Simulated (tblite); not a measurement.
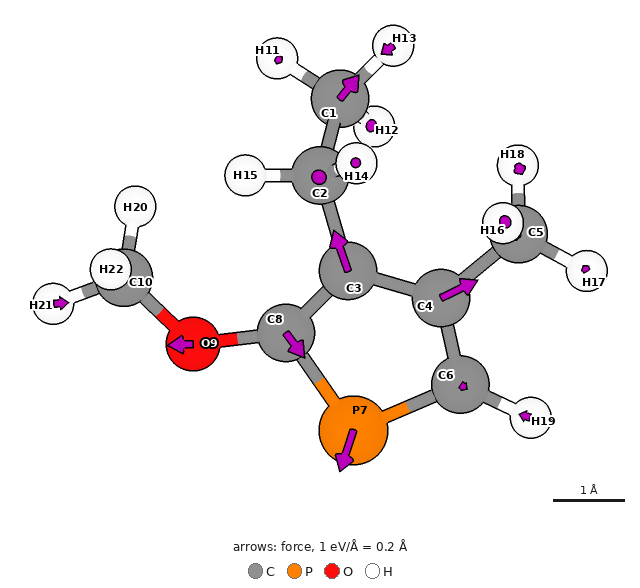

Starting geometry of C₈H₁₂OP (charge −1) with the computed forces as purple arrows. A ball-and-stick model, seen at a tilt.

The calculation used tblite 0.8.0, GFN2-xTB geometry optimisation, gas phase. 

Is this structure relaxed? If not, where do the atoms go?

It isn't relaxed: the largest force vector, on P7, is 3.48 eV/Å. The final displacements have little in common with the starting forces (cosine between the two patterns 0.06). The energy falls by 125.1 kJ/mol in 235 geometry steps. H20 moves most after the best rigid fit: 2.70 Å. By element the largest moves are H 2.70 Å, O 1.30 Å, P 0.72 Å, C 0.68 Å. Near-neighbour distances that change, for instance: C8–O9 1.348 → 1.396 Å, C3–C8 1.338 → 1.384 Å, C10–H21 1.136 → 1.094 Å, C3–C4 1.374 → 1.411 Å. Bond angles that change, for instance: C3–C8–O9 141.8° → 120.5°, P7–C8–O9 113.0° → 126.0°, C8–O9–C10 125.2° → 113.5°. Among other motions, torsion angles change about C8–O9 by about 180°, C1–C2 by about 60°.
